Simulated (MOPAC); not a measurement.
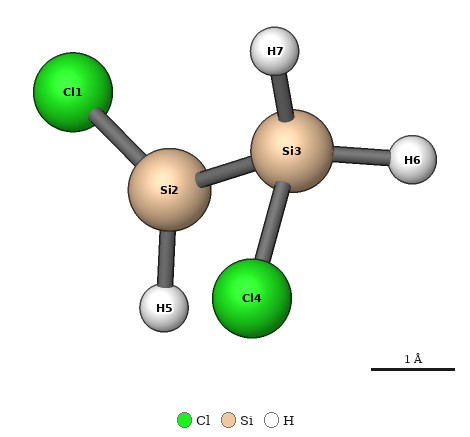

Figure 1. The structure (ball-and-stick view, seen at a tilt; atoms are numbered from 1 in the order of the input).

## Frequency calculation of Si2H3Cl2 (part 1 of 2)

- system: Si2H3Cl2, multiplicity 2
- method: PM6-DH+, unrestricted, dispersion DH+ (MOPAC 23.2.5)

The geometry was optimised with PM6-DH+.

**Input (calc.mop)**
```
UHF THERMO(298,398,100) FORCE PM6-DH+ AUX(PRECISION=6) T=10M THREADS=1
job Cl2H3Si2
Cl[SiH][SiH2]Cl
Cl     1.443783 +1     1.117113 +1    -2.158132 +1
Si     0.297019 +1     0.707359 +1    -0.451907 +1
Si    -0.312073 +1    -1.005954 +1     0.343511 +1
Cl    -0.454933 +1     0.033265 +1     2.218862 +1
H     -0.487545 +1     1.936893 +1    -0.093604 +1
H     -1.633317 +1    -1.649807 +1     0.159201 +1
H      0.707499 +1    -2.082220 +1     0.417378 +1
```

Run on 1 thread of AMD EPYC (Zen 4), 64 GiB of memory available, shared host.

Launch command:
```bash
mopac calc.mop
```

**What the program printed**
```
MOPAC v23.2.5
PM6-DH+ CALCULATION RESULTS

 *  PM6-DH+    - CORRECT DISPERSION AND HYDROGEN BOND TERMS USING PM6-DH+
 *  UHF        - UNRESTRICTED HARTREE-FOCK CALCULATION
 *  FORCE      - FORCE CALCULATION SPECIFIED
 *  THREADS=1  - MULTI-THREADING NOT USED
 *  AUX        - OUTPUT AUXILIARY INFORMATION
 *  THERMO     - THERMODYNAMIC QUANTITIES TO BE CALCULATED
UHF THERMO(298,398,100) FORCE PM6-DH+ AUX(PRECISION=6) T=10M THREADS=1
 job Cl2H3Si2
 Cl[SiH][SiH2]Cl
   ATOM   CHEMICAL          X               Y               Z
  NUMBER   SYMBOL      (ANGSTROMS)     (ANGSTROMS)     (ANGSTROMS)

     1      Cl          1.44378300  *   1.11711300  *  -2.15813200  *
     2      Si          0.29701900  *   0.70735900  *  -0.45190700  *
     3      Si         -0.31207300  *  -1.00595400  *   0.34351100  *
     4      Cl         -0.45493300  *   0.03326500  *   2.21886200  *
     5       H         -0.48754500  *   1.93689300  *  -0.09360400  *
     6       H         -1.63331700  *  -1.64980700  *   0.15920100  *
     7       H          0.70749900  *  -2.08222000  *   0.41737800  *

          CARTESIAN COORDINATES

    NO.       ATOM           X           Y           Z

     1        Cl          1.4438      1.1171     -2.1581
     2        Si          0.2970      0.7074     -0.4519
     3        Si         -0.3121     -1.0060      0.3435
     4        Cl         -0.4549      0.0333      2.2189
     5         H         -0.4875      1.9369     -0.0936
     6         H         -1.6333     -1.6498      0.1592
     7         H          0.7075     -2.0822      0.4174

 "Third-Generation Hydrogen-Bonding Corrections for Semiempirical QM Methods and Force Fields"

           Empirical Formula: H3 Cl2 Si2  =     7 atoms

      MOLECULAR POINT GROUP   :   C1

          UHF CALCULATION, NO. OF ALPHA ELECTRONS =   13
                           NO. OF BETA  ELECTRONS =   12

          *********************************************
          *                                           *
          *                 WARNING                   *
          *                                           *
          *********************************************

          Dispersion parameters missing for Silicon

          *********************************************
          *                                           *
          *              END OF WARNING               *
          *                                           *
          *********************************************

          HEAT OF FORMATION =     -31.356668 KCALS/MOLE

          CARTESIAN COORDINATE DERIVATIVES

   NUMBER  ATOM         X            Y            Z

     1      Cl      0.007087    -0.004852     0.005366
     2      Si      0.010716     0.014327    -0.013448
     3      Si     -0.016706    -0.004925     0.006017
     4      Cl     -0.003726    -0.001933     0.001592
     5       H     -0.001263    -0.003185    -0.003060
     6       H     -0.005856    -0.007991     0.007694
     7       H      0.009742     0.008556    -0.004162

 DIPOLE           X         Y         Z       TOTAL
 POINT-CHG.     1.570     2.198    -1.016     2.886
 HYBRID        -0.813    -1.148     0.208     1.422
 SUM            0.758     1.050    -0.807     1.526

          GRADIENT NORM =   0.03643

          TIME FOR SCF CALCULATION =    0.02

          TIME FOR DERIVATIVES     =    0.01

          MOLECULAR WEIGHT =  130.10

          ROTATIONAL CONSTANTS IN CM(-1)

          A =    0.26651064   B =    0.03628928   C =    0.03280943

           PRINCIPAL MOMENTS OF INERTIA IN UNITS OF 10**(-40)*GRAM-CM**2

          A =      105.0343   B =      771.3780   C =      853.1921

          ORIENTATION OF MOLECULE IN FORCE CALCULATION

    NO.       ATOM         X         Y         Z

     1         Cl      -2.5767   -0.3765   -0.2316
     2         Si      -0.4805   -0.3765   -0.2316
     3         Si       0.8351    1.1096   -0.2316
     4         Cl       2.2366   -0.2668    0.6395
     5          H       0.0001   -1.7060   -0.7386
     6          H       1.5337    1.6763   -1.4084
     7          H       0.5478    2.2264    0.7031

    FIRST DERIVATIVES WILL BE USED IN THE CALCULATION OF SECOND DERIVATIVES

          ESTIMATED TIME TO COMPLETE CALCULATION =        0.98 SECONDS

    FOR POINT-GROUP C1   THERE ARE   1 UNIQUE SYMMETRY FUNCTIONS.

 STEP:   1 TIME =     0.02 SECS, INTEGRAL =      0.02 TIME LEFT:    599.95
 STEP:   2 TIME =     0.02 SECS, INTEGRAL =      0.04 TIME LEFT:    599.94
 STEP:   3 TIME =     0.02 SECS, INTEGRAL =      0.05 TIME LEFT:    599.92
 STEP:   4 TIME =     0.03 SECS, INTEGRAL =      0.09 TIME LEFT:    599.89
 STEP:   5 TIME =     0.02 SECS, INTEGRAL =      0.11 TIME LEFT:    599.87
 STEP:   6 TIME =     0.02 SECS, INTEGRAL =      0.12 TIME LEFT:    599.85
 STEP:   7 TIME =     0.03 SECS, INTEGRAL =      0.16 TIME LEFT:    599.82
 STEP:   8 TIME =     0.02 SECS, INTEGRAL =      0.18 TIME LEFT:    599.80
 STEP:   9 TIME =     0.02 SECS, INTEGRAL =      0.20 TIME LEFT:    599.77
 STEP:  10 TIME =     0.02 SECS, INTEGRAL =      0.23 TIME LEFT:    599.75
 STEP:  11 TIME =     0.02 SECS, INTEGRAL =      0.24 TIME LEFT:    599.73
 STEP:  12 TIME =     0.02 SECS, INTEGRAL =      0.27 TIME LEFT:    599.71
 STEP:  13 TIME =     0.02 SECS, INTEGRAL =      0.29 TIME LEFT:    599.69
 STEP:  14 TIME =     0.02 SECS, INTEGRAL =      0.30 TIME LEFT:    599.67
 STEP:  15 TIME =     0.02 SECS, INTEGRAL =      0.32 TIME LEFT:    599.66
 STEP:  16 TIME =     0.02 SECS, INTEGRAL =      0.34 TIME LEFT:    599.63
 STEP:  17 TIME =     0.02 SECS, INTEGRAL =      0.37 TIME LEFT:    599.61
 STEP:  18 TIME =     0.02 SECS, INTEGRAL =      0.38 TIME LEFT:    599.59
 STEP:  19 TIME =     0.02 SECS, INTEGRAL =      0.40 TIME LEFT:    599.58
 STEP:  20 TIME =     0.02 SECS, INTEGRAL =      0.41 TIME LEFT:    599.56
 STEP:  21 TIME =     0.02 SECS, INTEGRAL =      0.43 TIME LEFT:    599.55

(To convert to Hartree/Bohr^2, multiply by (10^(-21) x N x a0^2)/(4.184 x 627.51) =  0.0642)

           FORCE MATRIX IN MILLIDYNES/ANGSTROM

                 Cl  1      Si  2      Si  3      Cl  4       H  5       H  6
 ------------------------------------------------------------------------------
    Cl    1   1.899136
    Si    2   1.796630   4.679168
    Si    3   0.113727   1.880099   5.844647
    Cl    4   0.051993   0.308877   1.422159   1.797807
     H    5   0.163815   2.377066   0.139598   0.066981   2.438860
     H    6   0.042149   0.082703   2.517571   0.162036   0.017616   2.567823
     H    7   0.026881   0.142453   2.472268   0.127494   0.036487   0.200801

                  H  7
 ------------------
     H    7   2.554407

          HEAT OF FORMATION =     -31.356668 KCALS/MOLE

          ZERO POINT ENERGY      16.031 KCAL/MOL

           NORMAL COORDINATE ANALYSIS (Total motion = 1 Angstrom)

   Root No.       1         2         3         4         5         6         7         8

                 1 A       2 A       3 A       4 A       5 A       6 A       7 A       8 A

                  44.4     101.5     124.7     265.8     358.8     399.0     421.9     462.3

           1   -0.0435    0.0260   -0.0934    0.0155   -0.0558   -0.0231   -0.0438   -0.0150
           2    0.0436   -0.0651   -0.0757   -0.0078   -0.0032   -0.0001    0.0017    0.0026
           3   -0.0874   -0.0515   -0.0038    0.0083    0.0031    0.0033    0.0021    0.0024
           4   -0.0314    0.0251   -0.0777    0.0002    0.0242    0.0246    0.0471    0.0172
           5   -0.0525    0.0817    0.1140    0.0422   -0.0355   -0.0491   -0.0269   -0.0131
           6    0.1202    0.1556   -0.0250   -0.0421    0.0044   -0.0079   -0.0167   -0.0177
           7   -0.0289    0.0272    0.0895   -0.0103    0.0453    0.1488   -0.0098   -0.0087
           8   -0.0487    0.0820   -0.0228   -0.0183    0.0430   -0.0613    0.0477    0.0208
           9    0.0450   -0.0327    0.0072    0.0146   -0.0320    0.0854    0.0274   -0.0076
          10    0.0976   -0.0746    0.0768   -0.0042    0.0041   -0.1216    0.0118    0.0043
          11    0.0423   -0.0700    0.0025   -0.0050   -0.0050    0.0945   -0.0164   -0.0079
          12   -0.0531   -0.0492    0.0226   -0.0067    0.0076   -0.0656   -0.0026    0.0143
          13   -0.0482    0.0490   -0.0456   -0.0325   -0.0732   -0.0174    0.0132    0.0861
          14   -0.1292    0.0613    0.1348   -0.2203   -0.0978   -0.0981   -0.0721   -0.0393
          15    0.3075    0.2222   -0.0616    0.6363    0.0711    0.0652    0.0748    0.1159
          16   -0.1544    0.0249    0.0717    0.0349    0.1309   -0.0107    0.1041   -0.3124
          17   -0.0241    0.0057   -0.1481    0.0392    0.3370   -0.1597   -0.2835    0.0489
          18   -0.0170   -0.0713   -0.0645    0.0741    0.1657   -0.0507   -0.0704   -0.1718
          19   -0.0183    0.1779    0.2258   -0.1162   -0.1743    0.2839   -0.0326    0.3657
          20   -0.0502    0.1221    0.0493   -0.0352   -0.1596    0.0102    0.2918   -0.0363
          21    0.0494   -0.0321   -0.0416   -0.0011    0.1533    0.0201   -0.2838    0.1734

   Root No.       9        10        11        12        13        14        15

                 9 A      10 A      11 A      12 A      13 A      14 A      15 A

                 546.4     643.6     697.1     884.8    2055.6    2092.4    2115.4

           1   -0.0657   -0.0069   -0.0013   -0.0020   -0.0007   -0.0002   -0.0000
           2    0.0018    0.0050    0.0023    0.0001   -0.0002   -0.0000    0.0000
           3   -0.0011    0.0018    0.0014   -0.0001   -0.0001    0.0001   -0.0000
           4    0.1524   -0.0100   -0.0157    0.0042    0.0107   -0.0002    0.0001
           5    0.0843   -0.0106   -0.0039    0.0003   -0.0277    0.0015   -0.0005
           6    0.0163   -0.0006   -0.0014    0.0005   -0.0100    0.0001   -0.0003
           7   -0.0479   -0.0122    0.0271   -0.0112    0.0003   -0.0024    0.0118
           8   -0.0963   -0.0014    0.0012   -0.0268   -0.0019   -0.0200   -0.0037
           9   -0.0082   -0.0069    0.0064    0.0021    0.0003    0.0005   -0.0243
          10   -0.0131   -0.0001   -0.0016    0.0006   -0.0003   -0.0004    0.0000
          11    0.0087    0.0039   -0.0078    0.0010    0.0002    0.0002    0.0001
          12   -0.0030   -0.0047    0.0007    0.0004   -0.0001   -0.0002   -0.0002
          13    0.1548    0.4429    0.3123   -0.0161   -0.2809    0.0138   -0.0020
          14    0.1382    0.1217    0.0991    0.0024    0.7823   -0.0406    0.0087
          15   -0.1468    0.0837    0.0371   -0.0147    0.2905   -0.0115    0.0022
          16   -0.1183    0.2840   -0.2644    0.0052    0.0189    0.1847   -0.2528
          17    0.0086   -0.0608    0.1197    0.4104    0.0157    0.1534   -0.2144
          18    0.0076    0.1335   -0.1027    0.2185   -0.0390   -0.3290    0.4302
          19   -0.1763    0.1392   -0.2631    0.2535   -0.0087   -0.1052   -0.0769
          20   -0.1853   -0.0389    0.0527    0.2849    0.0266    0.3966    0.3206
          21    0.0590    0.0894   -0.1497   -0.2856    0.0273    0.3290    0.2596

           MASS-WEIGHTED COORDINATE ANALYSIS (NORMAL COORDINATES)

   Root No.       1         2         3         4         5         6         7         8

                 1 A       2 A       3 A       4 A       5 A       6 A       7 A       8 A

                  44.4     101.5     124.7     265.8     358.8     399.0     421.9     462.3

           1   -0.1983    0.1105   -0.4334    0.1174   -0.4423   -0.0935   -0.3556   -0.1458
           2    0.1987   -0.2770   -0.3515   -0.0593   -0.0253   -0.0002    0.0141    0.0254
           3   -0.3980   -0.2191   -0.0176    0.0630    0.0249    0.0134    0.0168    0.0236
           4   -0.1273    0.0950   -0.3210    0.0015    0.1704    0.0888    0.3406    0.1487
           5   -0.2128    0.3094    0.4711    0.2851   -0.2506   -0.1771   -0.1946   -0.1134
           6    0.4872    0.5889   -0.1031   -0.2842    0.0312   -0.0286   -0.1204   -0.1533
           7   -0.1172    0.1029    0.3699   -0.0699    0.3191    0.5371   -0.0710   -0.0748
           8   -0.1973    0.3106   -0.0943   -0.1236    0.3034   -0.2213    0.3449    0.1798
           9    0.1824   -0.1237    0.0298    0.0984   -0.2254    0.3081    0.1981   -0.0656
          10    0.4446   -0.3171    0.3567   -0.0320    0.0328   -0.4931    0.0961    0.0416
          11    0.1926   -0.2977    0.0114   -0.0377   -0.0396    0.3833   -0.1330   -0.0770
          12   -0.2419   -0.2093    0.1050   -0.0507    0.0600   -0.2662   -0.0213    0.1388
          13   -0.0370    0.0351   -0.0357   -0.0417   -0.0977   -0.0119    0.0181    0.1410
          14   -0.0992    0.0440    0.1055   -0.2819   -0.1306   -0.0670   -0.0988   -0.0644
          15    0.2361    0.1594   -0.0482    0.8143    0.0949    0.0446    0.1025    0.1898
          16   -0.1186    0.0179    0.0561    0.0447    0.1749   -0.0073    0.1426   -0.5115
          17   -0.0185    0.0041   -0.1159    0.0501    0.4501   -0.1092   -0.3884    0.0801
          18   -0.0131   -0.0512   -0.0505    0.0948    0.2214   -0.0346   -0.0965   -0.2812
          19   -0.0140    0.1276    0.1767   -0.1486   -0.2328    0.1941   -0.0447    0.5988
          20   -0.0386    0.0876    0.0386   -0.0451   -0.2132    0.0070    0.3997   -0.0594
          21    0.0380   -0.0230   -0.0326   -0.0014    0.2048    0.0137   -0.3888    0.2839

   Root No.       9        10        11        12        13        14        15

                 9 A      10 A      11 A      12 A      13 A      14 A      15 A

                 546.4     643.6     697.1     884.8    2055.6    2092.4    2115.4
```

The MOPAC run behind this (7 atoms in its input) took 0.5 s on one thread of AMD EPYC 9R14 (Zen 4). The machine was shared with other jobs, which can slow a run.
